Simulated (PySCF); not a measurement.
# C₅H₁₀ClFO: runs on many settings

Aim: see how C₅H₁₀ClFO (`CO[C@@](C)(CF)CCl`) answers to the choice of functional, basis, grid and SCF options.

Programs: PySCF 2.14.0, with density-fitted response routines of our own. Each step states its level of theory. These are calculated values for one molecule in the gas phase, unless marked as measured. Atoms are numbered from 0 throughout.

### 1 The molecule as given

18 atoms, charge 0, multiplicity 1; geometry from: GFN2-xTB.

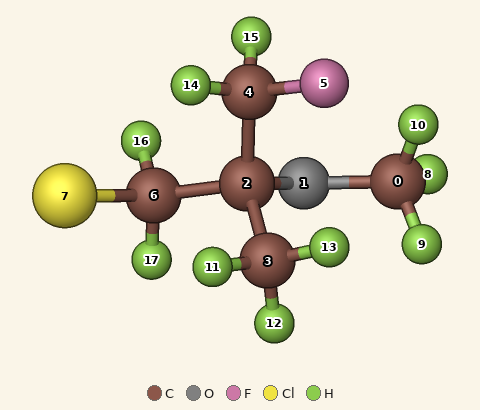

The starting geometry (carbon brown, oxygen grey, fluorine pink, chlorine yellow, hydrogen green), atoms numbered; sticks join atoms by distance.

### 2 NMR shieldings: PBE0/pcSseg-1

Job settings and geometry (Å):

```
{"job": {"kind": "nmr", "xc": "PBE0", "basis": "pcSseg-1"}, "charge": 0, "multiplicity": 1}
C      1.999552    -0.781553    -0.191227
O      0.838521    -0.416828    -0.911418
C     -0.266888     0.069483    -0.160434
C     -0.724296    -0.894192     0.935921
C      0.019182     1.465194     0.429414
F      0.782198     1.398886     1.568576
C     -1.340252     0.206987    -1.253337
Cl    -2.872846     0.848154    -0.645305
H      2.742689    -1.014793    -0.951686
H      1.829607    -1.666572     0.428105
H      2.369976     0.032244     0.435254
H     -1.700608    -0.588626     1.302002
H     -0.794351    -1.901736     0.532718
H     -0.025889    -0.887160     1.768318
H     -0.915653     1.957270     0.710675
H      0.572625     2.074331    -0.292274
H     -0.983858     0.879266    -2.033536
H     -1.538470    -0.774036    -1.683423
```

Level: GIAO PBE0/pcSseg-1 NMR shielding, non-relativistic, gas phase.

On the command line:

```bash
> OMP_NUM_THREADS=1 python probes_run.py task.json out
```

The driver reads the jobs from task.json and runs them one after another.

Log:

```text
coarse grid: 15432 points
cycle   1  E = -831.0244786281  dE =  8.398e-01  |g| = 6.919e-01  |ddm| = 3.564e+00
cycle   2  E = -830.9450431178  dE =  7.944e-02  |g| = 9.905e-01  |ddm| = 1.353e+00
cycle   3  E = -831.1095912342  dE = -1.645e-01  |g| = 9.028e-02  |ddm| = 8.826e-01
cycle   4  E = -831.1110378210  dE = -1.447e-03  |g| = 3.453e-02  |ddm| = 9.536e-02
cycle   5  E = -831.1112846372  dE = -2.468e-04  |g| = 8.367e-03  |ddm| = 3.240e-02
cycle   6  E = -831.1112964521  dE = -1.181e-05  |g| = 3.090e-03  |ddm| = 9.226e-03
cycle   7  E = -831.1112979938  dE = -1.542e-06  |g| = 6.806e-04  |ddm| = 2.761e-03
final grid: 144320 points
cycle   8  E = -831.1778042266  dE = -5.827e-05  |g| = 1.213e-02  |ddm| = 3.394e-02
cycle   9  E = -831.1777782067  dE =  2.602e-05  |g| = 1.706e-02  |ddm| = 2.021e-02
cycle  10  E = -831.1778332023  dE = -5.500e-05  |g| = 1.670e-03  |ddm| = 1.232e-02
cycle  11  E = -831.1778337030  dE = -5.007e-07  |g| = 3.204e-04  |ddm| = 1.707e-03
cycle  12  E = -831.1778337233  dE = -2.025e-08  |g| = 8.386e-05  |ddm| = 3.707e-04
cycle  13  E = -831.1778337245  dE = -1.266e-09  |g| = 3.671e-05  |ddm| = 1.230e-04
cycle  14  E = -831.1778337248  dE = -2.706e-10  |g| = 6.470e-06  |ddm| = 3.813e-05
converged SCF energy = -831.1778337248

GIAO shielding tensors (ppm)
atom      isotropic    diamagn.    paramagn.     s11        s22        s33       span
  0 C      130.938     244.988    -114.050    102.012    107.847    182.954     80.942
  1 O      277.391     398.204    -120.813    217.910    268.168    346.096    128.187
  2 C      105.393     242.849    -137.456     84.694     91.759    139.726     55.032
  3 C      171.950     248.797     -76.847    153.342    173.352    189.157     35.815
  4 C       93.698     242.729    -149.031     57.687     82.081    141.327     83.640
  5 F      429.394     473.762     -44.368    383.217    422.569    482.396     99.179
  6 C      134.335     246.448    -112.113    103.685    137.243    162.076     58.391
  7 Cl     888.401    1146.521    -258.120    747.869    854.337   1062.996    315.127
  8 H       28.031      28.802      -0.771     23.701     25.390     35.002     11.301
  9 H       28.108      30.089      -1.981     23.835     26.059     34.431     10.596
 10 H       27.871      30.098      -2.226     22.757     27.169     33.689     10.932
 11 H       29.995      30.032      -0.038     24.689     30.477     34.819     10.130
 12 H       31.042      30.855       0.187     27.443     28.020     37.662     10.218
 13 H       29.634      30.944      -1.309     25.597     28.667     34.639      9.042
 14 H       26.563      29.349      -2.787     20.395     27.867     31.426     11.032
 15 H       26.927      29.751      -2.824     22.866     28.396     29.519      6.653
 16 H       28.549      29.889      -1.340     22.728     29.075     33.843     11.115
 17 H       28.439      29.895      -1.456     22.812     28.737     33.770     10.958
```

It took 51 s on 1 thread of Arm Neoverse N1, shared host; peak memory 0.87 GiB.

Shifts follow as δ = σ(reference) − σ, with reference shieldings (ppm) from runs at the same level and on the same kind of geometry: ¹H TMS 31.72, ¹³C TMS 186.9, ¹⁹F CFCl3 170.9, ¹⁷O H2O 336.1, ³⁵Cl HCl 950. The references are single molecules in the gas phase, so shifts against H2O, NH3, PH3, H3PO4 or CFCl3 are not on the usual liquid scales and can be off by tens of ppm. Atoms listed in one row are averaged.

| atoms | environment | σ (ppm) | δ (ppm) | δ scaled to CDCl3 |
| --- | --- | --- | --- | --- |
| C4 | sp3 CH2 bonded to F | 93.7 | 93.2 | 89.1 |
| C2 | fully substituted sp3 carbon bonded to O | 105.4 | 81.5 | 77.7 |
| C0 | methyl carbon bonded to O | 130.9 | 56.0 | 52.7 |
| C6 | sp3 CH2 bonded to Cl | 134.3 | 52.6 | 49.4 |
| C3 | methyl carbon | 172.0 | 15.0 | 12.7 |
| H14 | hydrogen on an sp3 CH2 bonded to F | 26.56 | 5.15 | 4.96 |
| H15 | hydrogen on an sp3 CH2 bonded to F | 26.93 | 4.79 | 4.62 |
| H8, H9, H10 | hydrogen on a methyl carbon bonded to O | 28.00 | 3.71 | 3.61 |
| H17 | hydrogen on an sp3 CH2 bonded to Cl | 28.44 | 3.28 | 3.20 |
| H16 | hydrogen on an sp3 CH2 bonded to Cl | 28.55 | 3.17 | 3.09 |
| H11, H12, H13 | hydrogen on a methyl carbon | 30.22 | 1.49 | 1.51 |
| O1 | ether oxygen | 277.4 | 58.7 | – |
| F5 | fluorine on an sp3 carbon | 429.4 | -258.4 | – |
| Cl7 | chlorine bonded to C | 888 | 61 | – |

The scaled column applies a straight-line fit of computed shieldings to shifts measured in CDCl3, with any fitted terms for Cl, Br or S neighbours, and one for carbons that bear F (root-mean-square error 0.16 ppm for H, 1.9 ppm for C).

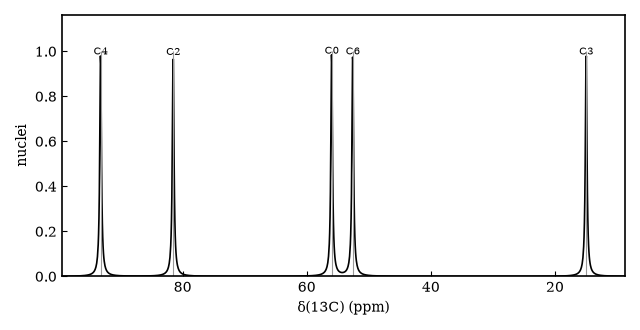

¹³C lines at the computed shifts, without couplings. Lines are broadened to a width of 0.31 ppm (Lorentzian).

The run also stored atomic charges by several schemes (e):

```csv
atoms,Mulliken,IAO,Hirshfeld,ESP fit
C0,-0.02,-0.21,-0.04,-0.09
O1,-0.52,-0.41,-0.14,-0.44
C2,-0.23,0.21,0.08,0.59
C3,-0.19,-0.45,-0.14,-0.44
C4,0.28,0.01,0.01,0.05
F5,-0.34,-0.33,-0.10,-0.24
C6,-0.11,-0.25,-0.04,-0.60
Cl7,-0.15,-0.10,-0.04,-0.09
```

ESP fit charges:

C0 -0.09; O1 -0.44; C2 0.59; C3 -0.44; C4 0.05; F5 -0.24; C6 -0.60; Cl7 -0.09; H8 0.12; H9 0.07; H10 0.08; H11 0.12; H12 0.13; H13 0.12; H14 0.06; H15 0.08; H16 0.22; H17 0.26

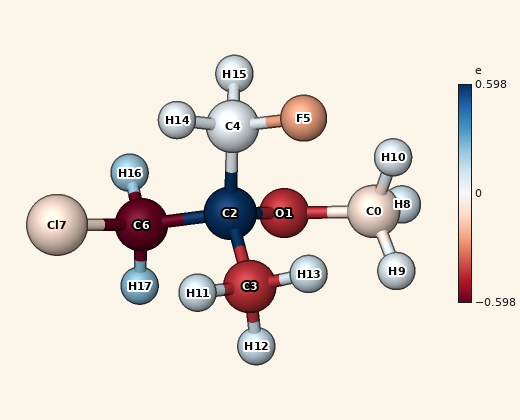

ESP fit charges, as colours on the atoms.

Mayer bond orders: C0–O1 0.91, O1–C2 0.91, C2–C3 1.01, C2–C4 0.96, C4–F5 0.88, C2–C6 0.98, C6–Cl7 0.98.

### 3 Ultraviolet spectrum: PBE0/def2-SVPD

The job, as its differences from that of step 2:

```diff
@@ -1,2 +1,2 @@
-{"job": {"kind": "nmr", "xc": "PBE0", "basis": "pcSseg-1"}, "charge": 0, "multiplicity": 1}
+{"job": {"kind": "uv", "xc": "PBE0", "basis": "def2-SVPD", "nstates": 6, "ntriplets": 2}, "charge": 0, "multiplicity": 1}
 C      1.999552    -0.781553    -0.191227
```

Method: TDDFT PBE0/def2-SVPD, vertical, gas phase, core orbitals frozen in the response.

Log:

```text
coarse grid: 15432 points
cycle   1  E = -830.6641391844  dE =  7.671e-01  |g| = 6.446e-01  |ddm| = 1.071e+01
cycle   2  E = -830.5829406989  dE =  8.120e-02  |g| = 9.448e-01  |ddm| = 2.866e+00
cycle   3  E = -830.7429179999  dE = -1.600e-01  |g| = 8.883e-02  |ddm| = 1.503e+00
cycle   4  E = -830.7443580030  dE = -1.440e-03  |g| = 3.269e-02  |ddm| = 2.287e-01
cycle   5  E = -830.7445921428  dE = -2.341e-04  |g| = 8.969e-03  |ddm| = 7.790e-02
cycle   6  E = -830.7446065269  dE = -1.438e-05  |g| = 3.233e-03  |ddm| = 2.345e-02
cycle   7  E = -830.7446084709  dE = -1.944e-06  |g| = 5.345e-04  |ddm| = 6.486e-03
final grid: 144320 points
cycle   8  E = -830.8506552611  dE = -6.424e-05  |g| = 1.110e-02  |ddm| = 4.471e-01
cycle   9  E = -830.8506317786  dE =  2.348e-05  |g| = 1.585e-02  |ddm| = 6.079e-02
cycle  10  E = -830.8506811182  dE = -4.934e-05  |g| = 1.515e-03  |ddm| = 3.378e-02
cycle  11  E = -830.8506816032  dE = -4.849e-07  |g| = 2.756e-04  |ddm| = 4.411e-03
cycle  12  E = -830.8506816186  dE = -1.548e-08  |g| = 9.522e-05  |ddm| = 1.129e-03
cycle  13  E = -830.8506816205  dE = -1.914e-09  |g| = 3.926e-05  |ddm| = 4.000e-04
cycle  14  E = -830.8506816209  dE = -3.190e-10  |g| = 7.401e-06  |ddm| = 9.080e-05
converged SCF energy = -830.8506816209

Static polarisability (au): isotropic 79.759, principal 72.724 72.935 93.618

Singlet excitations
state   eV       nm        f      main configurations
  1   7.1401    173.6   0.00194   H->L 0.74, H->L+1 0.22
  2   7.2888    170.1   0.00195   H->L+1 0.74, H->L 0.20
  3   7.5738    163.7   0.00277   H-2->L 0.61, H-1->L 0.32
  4   7.6382    162.3   0.00552   H-1->L 0.57, H-2->L 0.33
  5   7.7323    160.3   0.00510   H->L+2 0.89
  6   8.0091    154.8   0.02329   H->L+3 0.82

Triplet excitations (Tamm-Dancoff, eV): 6.8346 6.8819
```

Wall time 88 s (1 thread of Arm Neoverse N1, shared host); peak memory 1 GiB.

Frontier orbitals and where they lie:

```csv
orbital,eV,atoms
HOMO−3,-9.33,"O1 34 %, Cl7 21 %, C0 13 %"
HOMO−2,-8.68,"Cl7 70 %, C6 13 %, H16 6 %"
HOMO−1,-8.60,"Cl7 54 %, O1 10 %, C6 10 %"
HOMO,-7.73,"O1 53 %, C0 10 %, C4 8 %"
LUMO,0.56,"Cl7 58 %, C6 20 %, O1 6 %"
LUMO+1,0.65,"C0 13 %, C3 10 %, C4 9 %"
LUMO+2,1.08,"Cl7 26 %, C6 12 %, H17 9 %"
```

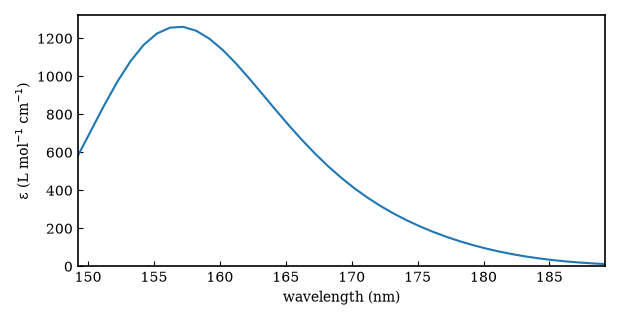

Absorption spectrum: each of the 6 states is a Gaussian band of 0.4 eV half-width at 1/e. Beyond the last state computed it falls off for lack of states.

Further results of this job:

```
           property  computed
  dipole moment (D)      1.18
polarisability (Å³)     11.82
 HOMO–LUMO gap (eV)      8.29
      −ε(HOMO) (eV)      7.73
```

### 4 Indirect couplings: B3LYP/pcSseg-1

The job, as its differences from that of step 3:

```diff
@@ -1,2 +1,2 @@
-{"job": {"kind": "uv", "xc": "PBE0", "basis": "def2-SVPD", "nstates": 6, "ntriplets": 2}, "charge": 0, "multiplicity": 1}
+{"job": {"kind": "j", "xc": "B3LYP", "basis": "pcSseg-1", "grid": 3}, "charge": 0, "multiplicity": 1}
 C      1.999552    -0.781553    -0.191227
```

Method: B3LYP/pcSseg-1 indirect spin-spin coupling, non-relativistic, gas phase.

Log:

```text
coarse grid: 15432 points
cycle   1  E = -831.5891645104  dE =  7.964e-01  |g| = 7.620e-01  |ddm| = 3.571e+00
cycle   2  E = -831.4626262673  dE =  1.265e-01  |g| = 1.163e+00  |ddm| = 1.636e+00
cycle   3  E = -831.6894340894  dE = -2.268e-01  |g| = 1.168e-01  |ddm| = 1.110e+00
cycle   4  E = -831.6918975541  dE = -2.463e-03  |g| = 4.238e-02  |ddm| = 1.219e-01
cycle   5  E = -831.6922570568  dE = -3.595e-04  |g| = 1.082e-02  |ddm| = 3.820e-02
cycle   6  E = -831.6922759338  dE = -1.888e-05  |g| = 4.152e-03  |ddm| = 1.179e-02
cycle   7  E = -831.6922786885  dE = -2.755e-06  |g| = 8.700e-04  |ddm| = 3.648e-03
final grid: 215896 points
cycle   8  E = -831.7660606953  dE = -5.124e-05  |g| = 8.239e-03  |ddm| = 3.084e-02
cycle   9  E = -831.7660465031  dE =  1.419e-05  |g| = 1.191e-02  |ddm| = 1.414e-02
cycle  10  E = -831.7660752315  dE = -2.873e-05  |g| = 1.238e-03  |ddm| = 8.964e-03
cycle  11  E = -831.7660755065  dE = -2.750e-07  |g| = 2.427e-04  |ddm| = 1.218e-03
cycle  12  E = -831.7660755175  dE = -1.098e-08  |g| = 7.344e-05  |ddm| = 2.843e-04
cycle  13  E = -831.7660755184  dE = -8.847e-10  |g| = 3.265e-05  |ddm| = 9.682e-05
cycle  14  E = -831.7660755185  dE = -1.930e-10  |g| = 5.022e-06  |ddm| = 2.985e-05
converged SCF energy = -831.7660755185

Indirect spin-spin couplings (Hz)
  i      j    bonds     total        FC       PSO       DSO        SD
  0 C    1 O    1     12.084    13.138    -0.924    -0.131         -
  0 C    2 C    2     -1.752    -1.622    -0.142     0.012         -
  0 C    3 C    3      1.898     1.900    -0.029     0.027         -
  0 C    4 C    3      0.211     0.223    -0.027     0.016         -
  0 C    5 F    4      6.016     5.932     0.126     0.137    -0.178
  0 C    6 C    3      5.807     5.804     0.074    -0.071         -
  0 C    8 H    1    149.038   147.832     0.414     0.793         -
  0 C    9 H    1    149.053   147.803     0.386     0.864         -
  0 C   10 H    1    150.978   149.780     0.294     0.905         -
  0 C   11 H    4      0.741     0.776     0.290    -0.326         -
  0 C   12 H    4      0.182     0.163    -0.033     0.052         -
  0 C   13 H    4      0.330     0.280    -0.231     0.281         -
  0 C   14 H    4     -0.252    -0.201     0.320    -0.371         -
  0 C   16 H    4     -0.244    -0.217     0.245    -0.273         -
  0 C   17 H    4     -0.231    -0.213     0.222    -0.240         -
  1 O    2 C    1     15.872    16.049     0.013    -0.191         -
  1 O    3 C    2     -0.623    -0.943     0.334    -0.015         -
  1 O    4 C    2     -1.690    -2.032     0.375    -0.033         -
  1 O    5 F    3     -0.058    -1.017     0.658     0.024     0.276
  1 O    6 C    2    -18.910   -18.975     0.124    -0.058         -
  1 O    8 H    2    -12.184   -11.365    -0.832     0.013         -
  1 O    9 H    2     -3.152    -2.606    -0.628     0.082         -
  1 O   10 H    2     -2.658    -2.163    -0.568     0.073         -
  1 O   11 H    3     -3.176    -3.348    -0.040     0.212         -
  1 O   12 H    3     -0.739    -0.703     0.050    -0.086         -
  1 O   13 H    3     -0.378    -0.256    -0.145     0.022         -
  1 O   14 H    3     -3.377    -3.527    -0.053     0.203         -
  1 O   15 H    3     -1.266    -1.264     0.134    -0.136         -
  1 O   16 H    3     -1.335    -1.163    -0.004    -0.168         -
  1 O   17 H    3     -1.193    -1.062     0.020    -0.151         -
  2 C    3 C    1     51.686    52.537    -1.171     0.320         -
  2 C    4 C    1     54.844    55.911    -1.437     0.371         -
  2 C    5 F    2     19.109    16.551     0.214     0.203     2.140
  2 C    6 C    1     57.480    57.995    -0.870     0.355         -
  2 C    8 H    3      7.745     7.816     0.386    -0.457         -
  2 C    9 H    3      0.541     0.527    -0.051     0.065         -
  2 C   10 H    3      1.459     1.428    -0.131     0.162         -
  2 C   11 H    2     -0.929    -1.052    -0.121     0.244         -
  2 C   12 H    2     -3.682    -3.675    -0.192     0.185         -
  2 C   13 H    2     -3.696    -3.710    -0.191     0.205         -
  2 C   14 H    2      2.059     2.011    -0.225     0.273         -
  2 C   15 H    2     -1.422    -1.394    -0.247     0.219         -
  2 C   16 H    2     -2.761    -2.858    -0.125     0.222         -
  2 C   17 H    2     -2.990    -3.071    -0.150     0.232         -
  3 C    4 C    2      0.528     0.569    -0.101     0.059         -
  3 C    5 F    3      6.437     7.715    -1.455     0.138     0.039
  3 C    6 C    2     -0.483    -0.364    -0.177     0.059         -
  3 C    9 H    4      0.212     0.101    -0.233     0.344         -
  3 C   10 H    4      0.419     0.409     0.016    -0.007         -
  3 C   11 H    1    142.511   140.435     1.149     0.926         -
  3 C   12 H    1    141.621   139.491     1.237     0.892         -
  3 C   13 H    1    143.059   141.005     1.132     0.923         -
  3 C   14 H    3      0.405     0.311     0.012     0.082         -
  3 C   15 H    3      3.229     3.278     0.355    -0.404         -
  3 C   16 H    3      4.665     4.748     0.312    -0.395         -
  3 C   17 H    3      2.659     2.597    -0.096     0.158         -
  4 C    5 F    1   -173.597  -224.548    29.140     0.897    20.914
  4 C    6 C    2      3.987     3.977    -0.088     0.098         -
  4 C    8 H    4     -0.282    -0.214     0.186    -0.255         -
  4 C    9 H    4      0.375     0.419     0.126    -0.170         -
  4 C   10 H    4      0.487     0.473    -0.287     0.301         -
  4 C   11 H    3      0.457     0.457    -0.166     0.167         -
  4 C   12 H    3      5.136     5.173     0.313    -0.350         -
  4 C   13 H    3      1.991     1.985    -0.139     0.145         -
  4 C   14 H    1    161.508   160.516    -0.285     1.278         -
  4 C   15 H    1    162.152   161.212    -0.308     1.249         -
  4 C   16 H    3      2.676     2.512    -0.130     0.294         -
  4 C   17 H    3      6.928     6.947     0.299    -0.317         -
  5 F    6 C    3      8.096     8.872    -0.996    -0.226     0.447
  5 F    8 H    5      2.516     2.512     0.858    -0.886     0.032
  5 F    9 H    5     -0.619    -0.371    -0.201    -0.002    -0.044
  5 F   10 H    5      2.857     3.510    -3.071     2.023     0.395
  5 F   12 H    4      3.607     3.854     0.965    -1.130    -0.083
  5 F   13 H    4      2.260     2.670    -1.952     1.658    -0.117
  5 F   14 H    2     51.128    46.110     8.964    -0.607    -3.339
  5 F   15 H    2     51.925    46.039     9.769    -0.718    -3.165
  5 F   16 H    4     -1.335    -0.929     0.439    -0.981     0.136
  5 F   17 H    4      4.360     4.683     0.963    -1.376     0.090
  6 C    8 H    4     -0.381    -0.390     0.248    -0.240         -
  6 C    9 H    4     -0.295    -0.289     0.203    -0.209         -
  6 C   10 H    4     -0.244    -0.238     0.241    -0.247         -
  6 C   11 H    3      1.890     1.847    -0.172     0.215         -
  6 C   12 H    3      2.127     2.119    -0.137     0.146         -
  6 C   13 H    3      8.254     8.303     0.286    -0.336         -
  6 C   14 H    3      1.046     0.950    -0.178     0.274         -
  6 C   15 H    3      0.627     0.596    -0.127     0.158         -
  6 C   16 H    1    164.334   163.097     0.089     1.148         -
  6 C   17 H    1    168.472   167.295     0.032     1.145         -
  8 H    9 H    2    -10.768   -10.571     2.173    -2.370         -
  8 H   10 H    2    -11.085   -10.918     2.088    -2.255         -
  8 H   11 H    5     -0.389    -0.166     1.393    -1.616         -
  9 H   10 H    2     -7.718    -7.621     1.934    -2.032         -
  9 H   11 H    5     -0.245    -0.187     0.864    -0.922         -
  9 H   13 H    5      0.207    -0.185    -1.913     2.306         -
  9 H   14 H    5     -0.259    -0.060     1.190    -1.388         -
  9 H   15 H    5     -0.216    -0.010     1.066    -1.271         -
 10 H   11 H    5     -0.189    -0.046     0.976    -1.119         -
 10 H   14 H    5     -0.181    -0.007     1.093    -1.267         -
 10 H   15 H    5      0.164    -0.009    -1.045     1.219         -
 11 H   12 H    2    -12.335   -12.473     2.087    -1.948         -
 11 H   13 H    2    -12.845   -13.013     1.966    -1.798         -
 11 H   14 H    4      0.473     0.133    -1.169     1.510         -
 11 H   16 H    4     -0.237     0.058     1.278    -1.573         -
 11 H   17 H    4     -0.191    -0.244    -0.001     0.054         -
 12 H   13 H    2    -11.284   -11.353     2.060    -1.991         -
 12 H   14 H    4     -0.279    -0.123     1.299    -1.455         -
 12 H   15 H    4      1.587     1.830     1.584    -1.827         -
 12 H   16 H    4     -0.357    -0.189     1.234    -1.403         -
 12 H   17 H    4      0.220    -0.191    -1.314     1.725         -
 13 H   14 H    4     -0.151    -0.123     0.363    -0.390         -
 13 H   15 H    4     -0.517    -0.274     1.289    -1.532         -
 13 H   16 H    4      1.829     2.057     1.563    -1.792         -
 13 H   17 H    4     -0.281    -0.158     1.252    -1.375         -
 14 H   15 H    2     -8.593    -8.699     1.652    -1.546         -
 14 H   17 H    4     -0.505    -0.243     1.244    -1.506         -
 15 H   16 H    4      0.314    -0.143    -1.334     1.791         -
 15 H   17 H    4     -0.483    -0.346     1.212    -1.348         -
 16 H   17 H    2    -10.757   -11.082     1.891    -1.566         -
```

It took 90 s on 1 thread of Arm Neoverse N1, shared host; peak memory 0.95 GiB.

This basis has no tight s functions, so the Fermi-contact terms are rough.

A choice of the couplings up to four bonds, sorted by the number of bonds, with means over like pairs; isotopes 13C, 19F, 1H, 17O:

```csv
pair,bonds,J (Hz),Fermi contact (Hz),dihedral (°)
C4–F5,1,-173.6,-224.5,–
C6–H17,1,168.5,167.3,–
C6–H16,1,164.3,163.1,–
C4–H15,1,162.2,161.2,–
C4–H14,1,161.5,160.5,–
C0–H8,1,149.7,148.5,–
C3–H11,1,142.4,140.3,–
C2–C6,1,57.5,58.0,–
C2–C4,1,54.8,55.9,–
F5–H15,2,51.9,46.0,–
F5–H14,2,51.1,46.1,–
C2–F5,2,19.1,16.6,–
O1–C6,2,-18.9,-19.0,–
H11–H12,2,-12.2,-12.3,–
H16–H17,2,-10.8,-11.1,–
H8–H9,2,-9.9,-9.7,–
H14–H15,2,-8.6,-8.7,–
O1–H8,2,-6.0,-5.4,–
F5–C6,3,8.1,8.9,169
C4–H17,3,6.9,6.9,179
C3–F5,3,6.4,7.7,47
C0–C6,3,5.8,5.8,-174
C3–H16,3,4.7,4.7,-179
C6–H11,3,4.1,4.1,–
O1–H14,3,-3.4,-3.5,161
C2–H8,3,3.2,3.3,–
C3–H15,3,3.2,3.3,166
C0–F5,4,6.0,5.9,–
F5–H17,4,4.4,4.7,–
F5–H12,4,2.0,2.2,–
F5–H16,4,-1.3,-0.9,–
```

The spin-dipole term was solved for some atoms only; pairs without it lack that part.

The response was solved for the nuclei of C, F, H alone, so couplings that need other nuclei can be missing.

Quadrupole couplings from the field gradients of the same density:

```csv
atom,isotope,eQq/h (MHz),η
Cl7,35Cl,-75.8,0.03
O1,17O,-12.5,0.98
```

Joined with the shifts from before (PBE0/pcSseg-1, unscaled), the couplings predict the line list below for 500 MHz. Couplings to quadrupolar nuclei are left out.

¹H NMR δ 5.15 (dd, J = 51.1, 8.6 Hz, 1H), 4.79 (dd, J = 51.9, 8.6 Hz, 1H), 3.71 (d, J = 1.6 Hz, 3H), 3.28 (dd, J = 10.8, 4.4 Hz, 1H), 3.17 (dd, J = 10.8, 1.3 Hz, 1H), 1.49 (d, J = 2.0 Hz, 3H).

(Continued in part 2 of 2.)
